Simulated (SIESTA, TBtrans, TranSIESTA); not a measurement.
# Green-function transport: Bi chain with one bond drawn out by 0.3 Å, first of a series, part 2 of 5

How does the conductance change along a series of junctions, the first being Bi chain with one bond drawn out by 0.3 Å? The current runs along the third cell vector; the first and last atoms are layers of the leads.

SIESTA 5.4.2, TranSIESTA 5.4.2 and TBtrans 5.4.2; PBE, numerical atomic orbitals (SZP), PseudoDojo norm-conserving files converted to PSML; Green functions with half-infinite leads (the session's first sound run).

So far. Step 2 (The electrode): SIESTA lists orbital radii in bohr. The longest on the lead's atoms, 7.03 bohr, is 3.72 Å, so two such orbitals overlap up to 7.43 Å; the nearest atoms of layers two apart are 11.60 Å apart. The projectors of the pseudopotentials let the Hamiltonian reach a little farther than the overlap. Step 3 (The junction at zero bias, case stretch 0.3 Å): The open region is not held to a fixed charge; it ends 0.0018 electron over neutrality, which is small.

## (4) Transmission at zero bias, case stretch 0.3 Å

This step: PBE, numerical atomic orbitals (SZP), PseudoDojo norm-conserving files converted to PSML; open system by non-equilibrium Green functions (TBtrans 5.4.2).

With the Hamiltonian fixed, the transmission follows on an energy grid along the real axis; no further self-consistency is needed.

Input file TBT.fdf:

```
TS.Voltage 0 eV
%block TBT.k
  1 0 0 0.0
  0 1 0 0.0
  0 0 1 0.0
%endblock TBT.k
%block TBT.Contour.line
  from -2.0125 eV to 2.0125 eV
  delta 0.025 eV
  method mid-rule
%endblock TBT.Contour.line
TBT.T.Bulk true
TBT.DOS.Gf true
TBT.T.Eig 3
TBT.Elecs.Eta 0.0001 eV
TBT.DOS.A true
TBT.Current.Orb true
%include DEV.fdf
```

Run with:

```console
> OMP_NUM_THREADS=1 mpirun -n 2 tbtrans TBT.fdf > s0.tbt0.out
```

Output:

```text
[set-up: chosen lines alone; mixer, timer, moment and ruler lines and repeats of a warning are left out throughout]
                           *  WELCOME TO TBtrans  *
reinit: Reading from file TBT.fdf
reinit: System Label: DEV
tbt: Number of transport k-points = 1
tbt: Electronic temperature (reference)             =  300.0000 K
tbt: No applied bias
tbt:           >> Electrodes <<
tbt: >> Left
tbt:   Chemical shift                               =    0.000000 eV
tbt:   Electronic temperature                       =  300.000000 K
tbt:   Electrode self-energy imaginary Eta          =  0.1000E-03 eV
tbt: >> Right
tbt:   Chemical shift                               =    0.000000 eV
tbt:   Electronic temperature                       =  300.000000 K
tbt:   Electrode self-energy imaginary Eta          =  0.1000E-03 eV
ts:              >> TBtrans contour <<
 Left principal cell is perfect!
 Right principal cell is perfect!
Region (4): [A]-device
  [ 4 -- 7 ]
  [ 1 -- 3 ]
  [ 4 -- 5 ]
  [ 8 -- 10 ]
  [ 6 -- 7 ]
Region (3): [TRI] device region
tbt: [memory] sum of electrode and sparse: 432.906 kB
tbt: Estimated file size of DEV.TBT.nc: 1.650 MB
[...]
Currents (ensure entire Fermi function window):
Left -> Right, V [V] / I [A]:  0.00000     V /  0.00000     A
Left -> Right, V [V] / P [W]:  0.00000     V /  0.00000     W
```

It took 2.7 s on 2 MPI ranks of Intel Xeon Platinum 8259CL at 2.50GHz (Skylake/Cascade Lake), shared host; peak memory 0.18 GiB.

Numbers from this step:

```
transmission at the Fermi level : 2.734
open channels of the lead       : 2.999
conductance                     : 2.733 G₀
thermopower                     : -0.3129 μV/K
```

One spin. The transmission by energy, zero at the Fermi level:

```
energy (eV)  transmission
    -2.0000         0.936
    -1.7500         0.942
    -1.5000         0.947
    -1.2500          1.90
    -1.0000          2.30
    -0.7500          2.50
    -0.5000          2.62
    -0.2500          2.69
     0.0000          2.73
     0.2500          2.75
     0.4250          2.76
     0.5000          2.76
     0.7500          2.74
     1.0000          2.71
     1.2500          2.65
     1.5000          2.51
     1.7500          1.78
     2.0000         0.967
```

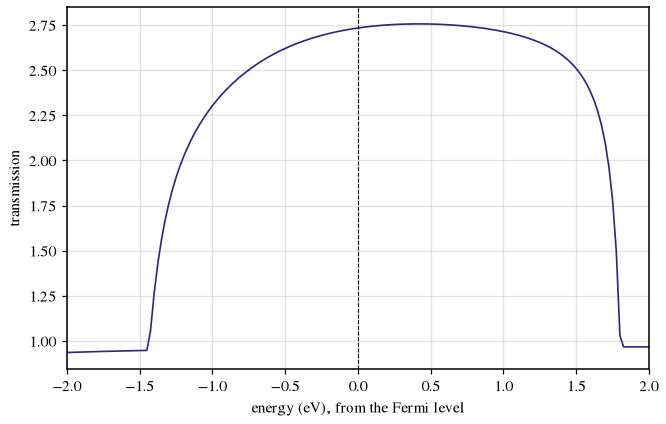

Transmission, plotted against energy.

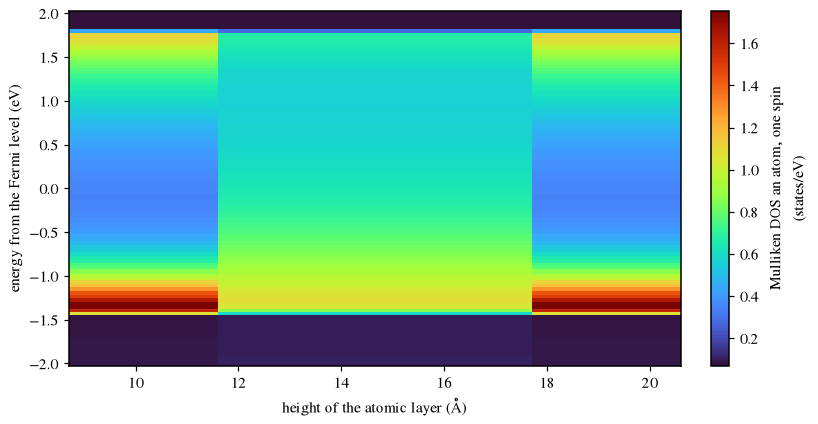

Mulliken DOS an atom, one spin over height of the atomic layer and energy from the Fermi level.

One spin. Table of open channels of the lead by energy, zero at the Fermi level:

```csv
energy (eV),open channels of the lead
-2.000,1.000
-1.800,1.000
-1.600,1.000
-1.400,3.00
-1.200,3.00
-1.000,3.00
-0.800,3.00
-0.600,3.00
-0.400,3.00
-0.200,3.00
0.000,3.00
0.200,3.00
0.400,3.00
0.600,3.00
0.800,3.00
1.000,3.00
1.200,3.00
1.400,3.00
1.600,3.00
1.800,2.99
2.000,1.000
```

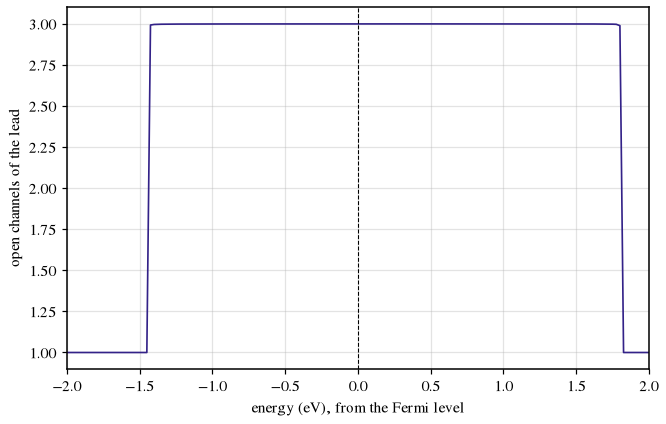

Open channels of the lead against energy.

One spin; device region. Table of density of states, device by energy, zero at the Fermi level; read off at these points:

| energy (eV) | density of states, device (states/eV) |
| --- | --- |
| -2.000 | 0.382 |
| -1.750 | 0.366 |
| -1.500 | 0.354 |
| -1.325 | 5.64 |
| -1.250 | 5.29 |
| -1.000 | 3.81 |
| -0.750 | 2.87 |
| -0.500 | 2.35 |
| -0.250 | 2.09 |
| 0.000 | 1.98 |
| 0.250 | 1.96 |
| 0.500 | 2.01 |
| 0.750 | 2.11 |
| 1.000 | 2.28 |
| 1.250 | 2.54 |
| 1.500 | 2.98 |
| 1.750 | 3.51 |
| 2.000 | 0.282 |

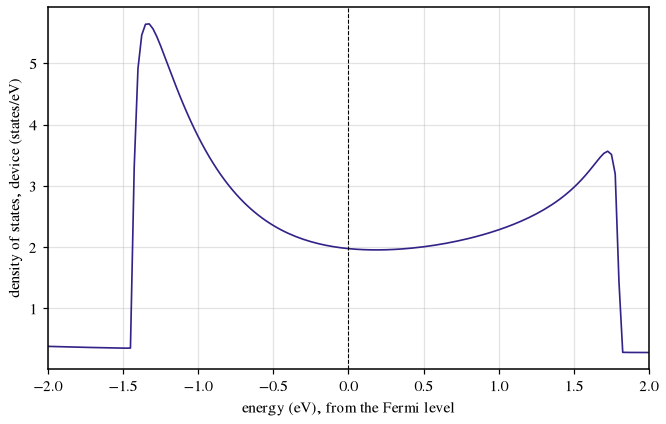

Density of states, device against energy.

Eigenchannel transmission against energy, zero at the Fermi level:

```
energy (eV)  channel 1  channel 2 = channel 3
     -2.000      0.936                3.9e-13
     -1.500      0.947                 3.7e-9
     -1.000      0.954                  0.674
     -0.500      0.958                  0.831
      0.000      0.962                  0.886
      0.500      0.964                  0.896
      1.000      0.966                  0.874
      1.500      0.967                  0.771
      2.000      0.967                 1.8e-9
```

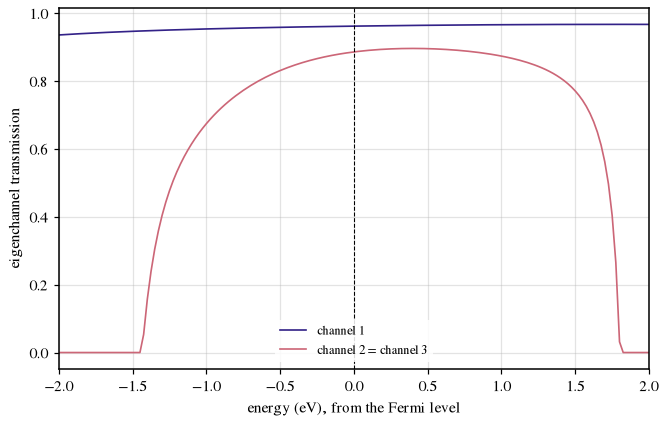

Eigenchannel transmission, plotted against energy.

The conductance is 2.73 G0. The largest eigenchannels at the Fermi level pass 0.96, 0.89 and 0.89. By hand: With G0 = 2e²/h = 77.48 µS, G = 2.73 × 77.48 µS = 212 µS, a resistance of 4.72 kΩ. Mott's formula S = −(π²k²T/3e) d ln T/dE has the factor 7.33 µV/K × eV at 300 K; T(−0.05 eV) = 2.727 and T(+0.05 eV) = 2.739 give a slope of 0.0425 per eV and S ≈ -0.312 µV/K, against -0.313 from the full integral. The shot noise follows from the channels: F = ΣT(1 − T)/ΣT = 0.239 / 2.73 = 0.087.

## (5) Self-consistent junction under bias, case stretch 0.3 Å

This step: PBE, numerical atomic orbitals (SZP), PseudoDojo norm-conserving files converted to PSML; open system by non-equilibrium Green functions (TranSIESTA 5.4.2).

The lower lead's level is set to +0.25 eV and the upper one's to -0.25 eV. The run starts from the density of the voltage before, since a large jump in bias often fails to converge.

Input file DEV.fdf:

```
SystemLabel DEV
NumberOfAtoms 10
NumberOfSpecies 1
%block ChemicalSpeciesLabel
  1 83 Bi
%endblock ChemicalSpeciesLabel
LatticeConstant 1.0 Ang
%block LatticeVectors
  9.000000 0.000000 0.000000
  0.000000 9.000000 0.000000
  0.000000 0.000000 29.300000
%endblock LatticeVectors
AtomicCoordinatesFormat Ang
%block AtomicCoordinatesAndAtomicSpecies
  4.500000 4.500000 1.450000 1
  4.500000 4.500000 4.350000 1
  4.500000 4.500000 7.250000 1
  4.500000 4.500000 10.150000 1
  4.500000 4.500000 13.050000 1
  4.500000 4.500000 16.250000 1
  4.500000 4.500000 19.150000 1
  4.500000 4.500000 22.050000 1
  4.500000 4.500000 24.950000 1
  4.500000 4.500000 27.850000 1
%endblock AtomicCoordinatesAndAtomicSpecies
XC.Functional GGA
XC.Authors PBE
PAO.BasisSize SZP
PAO.EnergyShift 0.01 Ry
PAO.SplitNorm 0.15
Mesh.Cutoff 250 Ry
ElectronicTemperature 300 K
Spin non-polarized
MaxSCFIterations 120
SCF.MustConverge true
SCF.DM.Tolerance 0.002
SCF.H.Tolerance 0.03 eV
TS.SCF.DM.Tolerance 0.0001
TS.SCF.H.Tolerance 3.675e-04 Ry
SCF.Mixer.Method Pulay
SCF.Mixer.Weight 0.1
SCF.Mixer.History 4
WriteMullikenPop 1
%block kgrid.MonkhorstPack
  1 0 0 0.0
  0 1 0 0.0
  0 0 6 0.0
%endblock kgrid.MonkhorstPack
%block TS.Elecs
  Left
  Right
%endblock TS.Elecs
%block TS.Elec.Left
  HS ELEC.TSHS
  chemical-potential Left
  semi-inf-direction -A3
  electrode-position 1
  bulk true
  Eta 0.0001 eV
  Out-of-core true
  tbt.Out-of-core false
%endblock TS.Elec.Left
%block TS.Elec.Right
  HS ELEC.TSHS
  chemical-potential Right
  semi-inf-direction +A3
  electrode-position end -1
  bulk true
  Eta 0.0001 eV
  Out-of-core true
  tbt.Out-of-core false
%endblock TS.Elec.Right
%block TS.ChemPots
  Left
  Right
%endblock TS.ChemPots
%block TS.ChemPot.Left
  mu V/2
  contour.eq
    begin
      C-Left
      T-Left
    end
%endblock TS.ChemPot.Left
%block TS.Contour.C-Left
  part circle
  from -50.0 eV + V/2 to -10 kT + V/2
  points 25
  method g-legendre
%endblock TS.Contour.C-Left
%block TS.Contour.T-Left
  part tail
  from prev to inf
  points 10
  method g-fermi
%endblock TS.Contour.T-Left
%block TS.ChemPot.Right
  mu -V/2
  contour.eq
    begin
      C-Right
      T-Right
    end
%endblock TS.ChemPot.Right
%block TS.Contour.C-Right
  part circle
  from -50.0 eV - V/2 to -10 kT - V/2
  points 25
  method g-legendre
%endblock TS.Contour.C-Right
%block TS.Contour.T-Right
  part tail
  from prev to inf
  points 10
  method g-fermi
%endblock TS.Contour.T-Right
TS.Elecs.Neglect.Principal true
TS.Contours.Eq.Pole 2.5 eV
%block TS.Contours.nEq
  neq
%endblock TS.Contours.nEq
%block TS.Contour.nEq.neq
  part line
  from -|V|/2 - 5 kT to |V|/2 + 5 kT
  delta 0.02 eV
  method mid-rule
%endblock TS.Contour.nEq.neq
SaveElectrostaticPotential true
DM.UseSaveDM true
SolutionMethod transiesta
TS.Voltage 0.5 eV
TS.SCF.dQ.Converge false
TS.Contours.nEq.Eta 0.005 eV
```

Run with:

```console
> OMP_NUM_THREADS=1 mpirun -n 2 siesta DEV.fdf > s0.scf0.5.out
```

Output:

```text
[set-up: chosen lines alone; mixer, timer, moment and ruler lines and repeats of a warning are left out throughout]
                           *  WELCOME TO SIESTA  *
reinit: Reading from file DEV.fdf
reinit: System Label: DEV
Semicore shell(s) with 10 electrons included in the valence for Bi
# WARNING: This information might be incomplete!
siesta: System type = chain
initatomlists: Number of atoms, orbitals, and projectors:     10   140   180
redata: Spin configuration                          = none
redata: Mesh Cutoff                                 =   250.0000 Ry
redata: Max. number of SCF Iter                     =      120
Total number of electrons:   150.000000
siesta: k-grid: Number of k-points = 4
ts: Voltage                                         =    0.5000 Volts
ts: Electronic temperature                          =  300.000000 K
ts: Solution method                                 =    BTD
ts:           >> Electrodes <<
ts: >> Left
ts:   Semi-infinite direction for electrode         = negative wrt. E3
ts:   Chemical shift                                =    0.250000 eV
ts:   Electronic temperature                        =  300.000000 K
ts:   Bulk H, S in electrode region                 =    T
ts: >> Right
ts:   Semi-infinite direction for electrode         = positive wrt. E3
ts:   Chemical shift                                =   -0.250000 eV
ts:   Electronic temperature                        =  300.000000 K
ts:   Bulk H, S in electrode region                 =    T
ts:            >> Residual contour <<
ts:    Number of poles                              =   16
ts:    Number of poles                              =   16
ts:          >> Equilibrium contour <<
ts:         >> non-Equilibrium contour <<
 Left principal cell is perfect!
 Right principal cell is perfect!
Attempting to read DM, EDM from TSDE file... Succeeded...
                     *  WELCOME TO TRANSIESTA  *
InitMesh: MESH = 90 x 90 x 288 = 2332800
InitMesh: Mesh cutoff (required, used) =   250.000   267.025 Ry
[...]
transiesta: Charge distribution, target =    150.00000
Total charge                  [Q]  :    150.00189
Device                        [D]  :     59.21546
Left                          [E1] :    44.22211
Left                 / device [C1] :     0.77915
Right                         [E2] :    44.22211
Right                / device [C2] :     0.77915
Other                         [O]  :      0.78390
Excess charge                [dQ]  :  1.89417E-03
ts-q:         D        E1        C1        E2        C2         dQ
ts-q:    59.216    44.222     0.797    44.222     0.744 -0.151E-01
[...]
iscf     Eharris(eV)        E_KS(eV)     FreeEng(eV)     dDmax    Ef(eV) dHmax(eV)
ts-scf:    1   -26188.978295   -26189.282864   -26189.282864  0.075598 -4.203384  0.361402
ts-q:    59.246    44.222     0.796    44.222     0.747  0.165E-01
ts-scf:    2   -26189.599744   -26189.446288   -26189.446288  0.017239 -4.203384  0.270672
ts-q:    59.220    44.222     0.792    44.222     0.749 -0.109E-01
ts-scf:    3   -26189.211110   -26189.330335   -26189.330335  0.005779 -4.203384  0.230378
ts-q:    59.230    44.222     0.790    44.222     0.753  0.173E-02
ts-scf:    4   -26189.468728   -26189.399005   -26189.399005  0.004370 -4.203384  0.140818
ts-q:    59.224    44.222     0.784    44.222     0.761 -0.202E-02
ts-scf:    5   -26189.410168   -26189.404907   -26189.404907  0.005706 -4.203384  0.057870
ts-q:    59.225    44.222     0.782    44.222     0.765 -0.452E-03
ts-scf:    6   -26189.435590   -26189.419996   -26189.419996  0.001282 -4.203384  0.018968
ts-q:    59.224    44.222     0.782    44.222     0.765 -0.958E-03
ts-scf:    7   -26189.412918   -26189.416501   -26189.416501  0.000650 -4.203384  0.009183
ts-q:    59.224    44.222     0.782    44.222     0.765 -0.175E-02
ts-scf:    8   -26189.409183   -26189.412849   -26189.412849  0.000136 -4.203384  0.004373
ts-q:    59.224    44.222     0.782    44.222     0.765 -0.116E-02
ts-scf:    9   -26189.417543   -26189.415182   -26189.415182  0.000084 -4.203384  0.004788
SCF Convergence by DM+H criterion
max |DM_out - DM_in|         :     0.0000842869
max |H_out - H_in|      (eV) :     0.0047878450
     Q(TS) - Q(dev)          :    -0.0011569583
SCF cycle converged after 9 iterations
[...]
siesta: E_KS(eV) =           -22301.0275
[...]
Max    0.965128    constrained
[...]
Max    0.965128    constrained
[...]
transiesta: Charge distribution, target =    150.00000
Total charge                  [Q]  :    149.99884
Device                        [D]  :     59.22422
Left                          [E1] :    44.22211
Left                 / device [C1] :     0.78163
Right                         [E2] :    44.22211
Right                / device [C2] :     0.76487
Other                         [O]  :      0.78390
Excess charge                [dQ]  : -1.15696E-03
[...]
siesta: Final energy (eV):
siesta:  Band Struct. =   -3128.548724
siesta:       Kinetic =   10630.046950
siesta:       Hartree =   13625.994426
siesta:         Edftu =       0.000000
siesta:       Eso     =       0.000000
siesta:    Ext. field =       0.000000
siesta:         Exch. =   -5519.387233
siesta:         Corr. =    -360.819691
siesta:     Bulk bias =       0.000000
siesta:   Exch.-corr. =   -5880.206924
siesta:  Ion-electron =  -37623.130674
siesta:       Ion-ion =   -3053.731243
siesta:       Ekinion =       0.000000
siesta: D3 dispersion =       0.000000
siesta:         Total =  -22301.027464
ts:         E-dN  =       0.031251
ts:     Band Stru =   -1256.044396
ts:       Kinetic =    4255.610352
ts:      Ion-elec =  -35137.081794
ts:         Total =  -26189.415182
siesta:         Fermi =      -4.203384
siesta: Atomic forces (eV/Ang):
siesta:      1    0.000000   -0.000000    0.015941
siesta:      2    0.000000    0.000000   -0.074737
siesta:      3   -0.000000    0.000000    0.233983
siesta:      4    0.000000    0.000000    0.260623
siesta:      5    0.000000    0.000000    0.525356
siesta:      6   -0.000000    0.000000   -0.482067
siesta:      7    0.000000   -0.000000   -0.965128
siesta:      8    0.000000   -0.000000    0.694348
siesta:      9    0.000000    0.000000    0.075132
siesta:     10    0.000000    0.000000   -0.347503
siesta: ----------------------------------------
siesta:    Tot    0.000000    0.000000   -0.064052
[...]
WARNING: BASIS_ENTHALPY and BASIS_HARRIS_ENTHALPY files are deprecated. They will be removed in future releases.
[...]
Mulliken Atomic Populations:
Atom #   charge [q] valence [e]  Species
     1     0.000106   14.999894  Bi
     2    -0.000748   15.000748  Bi
     3    -0.004232   15.004232  Bi
     4     0.005196   14.994804  Bi
     5    -0.003630   15.003630  Bi
     6     0.007027   14.992973  Bi
     7    -0.006064   15.006064  Bi
     8     0.004207   14.995793  Bi
     9    -0.000811   15.000811  Bi
    10     0.000106   14.999894  Bi
--------------------
 Total     0.001157
[...]
dhscf: Vacuum level (max, mean) =    0.294219    0.017760 eV
[...]
Job completed
Job completed
```

It took 33 s on 2 MPI ranks; peak memory 0.66 GiB.

Numbers from this step:

```yaml
excess_charge_of_the_open_region: -0.00116 e
```

The potential energy less that at 0 V, bias 0.5 V oscillates, so the rows of the table below give means over windows of 2.5 Å about each position, cut where the curve ends. Its maxima inside the range that stand out by 2 % of the span (Å: eV): 7.6: 0.204, 12.9: 0.0612, 18.4: 0.00962, 23.8: -0.198. Its minima: 6.0: 0.186, 10.9: -0.00399, 15.7: -0.0603, 21.6: -0.233.

Electrostatic, mean over the points within 1.5 Å of the atoms' projections. Potential energy less that at 0 V, bias 0.5 V against z; means over each step:

```
z (Å)  potential energy less that at 0 V, bias 0.5 V (eV)
  0.0                                               0.242
  2.5                                               0.218
  5.0                                               0.192
  7.5                                               0.189
 10.0                                              0.0412
 12.5                                              0.0417
 15.0                                             -0.0327
 17.5                                             -0.0192
 20.0                                              -0.104
 22.5                                              -0.214
 25.0                                              -0.205
 27.5                                              -0.230
```

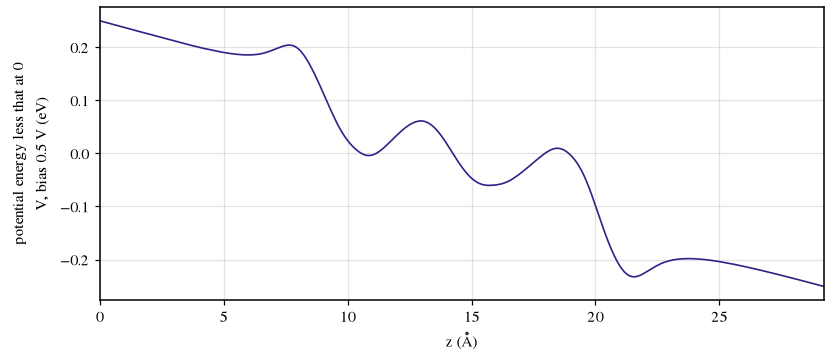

Potential energy less that at 0 V, bias 0.5 V against z.

The open region is not held to a fixed charge; it ends 0.0012 electron under neutrality, which is small. Over a third of the bias falls in the electrode layers or within 2 Å of them; a longer scattering region was not tried.

## (6) Transmission and current under bias, case stretch 0.3 Å

This step: PBE, numerical atomic orbitals (SZP), PseudoDojo norm-conserving files converted to PSML; open system by non-equilibrium Green functions (TBtrans 5.4.2).

The transmission is formed anew from the Hamiltonian under bias, and the current is its integral weighted by the difference of the leads' Fermi functions.

TBT.fdf, as its differences from that of step 4:

```diff
@@ -1,2 +1,2 @@
-TS.Voltage 0 eV
+TS.Voltage 0.5 eV
 %block TBT.k
```

Run with:

```console
> OMP_NUM_THREADS=1 mpirun -n 2 tbtrans TBT.fdf > s0.tbt0.5.out
```

Output:

```text
[set-up: chosen lines alone; mixer, timer, moment and ruler lines and repeats of a warning are left out throughout]
                           *  WELCOME TO TBtrans  *
reinit: Reading from file TBT.fdf
reinit: System Label: DEV
tbt: Number of transport k-points = 1
tbt: Electronic temperature (reference)             =  300.0000 K
tbt: Voltage                                        =    0.5000 Volts
tbt:           >> Electrodes <<
tbt: >> Left
tbt:   Chemical shift                               =    0.250000 eV
tbt:   Electronic temperature                       =  300.000000 K
tbt:   Electrode self-energy imaginary Eta          =  0.1000E-03 eV
tbt: >> Right
tbt:   Chemical shift                               =   -0.250000 eV
tbt:   Electronic temperature                       =  300.000000 K
tbt:   Electrode self-energy imaginary Eta          =  0.1000E-03 eV
ts:              >> TBtrans contour <<
 Left principal cell is perfect!
 Right principal cell is perfect!
Region (4): [A]-device
  [ 4 -- 7 ]
  [ 1 -- 3 ]
  [ 4 -- 5 ]
  [ 8 -- 10 ]
  [ 6 -- 7 ]
Region (3): [TRI] device region
tbt: [memory] sum of electrode and sparse: 432.906 kB
tbt: Estimated file size of DEV.TBT.nc: 1.650 MB
[...]
Currents (ensure entire Fermi function window):
Left -> Right, V [V] / I [A]: 0.500000     V / 0.523145E-04 A
Left -> Right, V [V] / P [W]: 0.500000     V / -.129876E-04 W
```

It took 2.5 s on 2 MPI ranks; peak memory 0.19 GiB.

Numbers from this step:

| Item | Value |
| --- | --- |
| transmission at the Fermi level | 2.704 |
| current | 1.05e-4 A, both spins |

One spin; bias 0.5 V. The transmission by energy, zero at the mean Fermi level:

```
energy (eV)  transmission
     -2.000         0.935
     -1.800         0.940
     -1.600         0.944
     -1.400         0.947
     -1.200         0.983
     -1.000          2.26
     -0.800          2.44
     -0.600          2.55
     -0.400          2.61
     -0.200          2.66
      0.000          2.70
      0.200          2.74
      0.400          2.76
      0.450          2.76
      0.600          2.75
      0.800          2.73
      1.000          2.71
      1.200          2.70
      1.400          2.73
      1.600         0.968
      1.800         0.967
      2.000         0.967
```

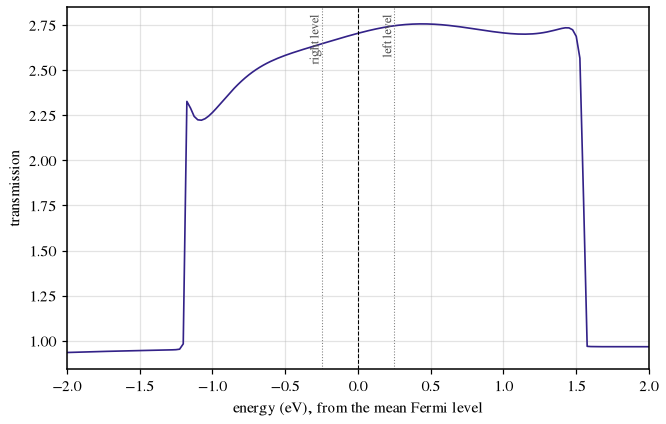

Transmission, plotted against energy.

The current is 105 μA for both spins, so I/V is 2.70 G0. TBtrans prints one spin, half of that. By hand: Landauer's sum over the window from -0.25 to 0.25 eV: T at five even points is 2.65, 2.68, 2.70, 2.73, 2.75, Simpson's rule gives a mean of 2.70, and I ≈ 77.48 µS × 2.70 × 0.5 V = 105 μA, with sharp Fermi edges.

(Part 2 of 5 ends here.)

[Logs are printed without paths, hosts, clocks, repeated set-up lines and the standing remarks that a program may print on its own settings, such as how far it seeks lower states.]

[Hosts, paths, dates, database ids (printed as entryN), source tags and the programs' standing remarks are cut or masked in the printed files.]

[The hand estimate by Mott's formula is printed only where it lies within 25 % of the full integral.]
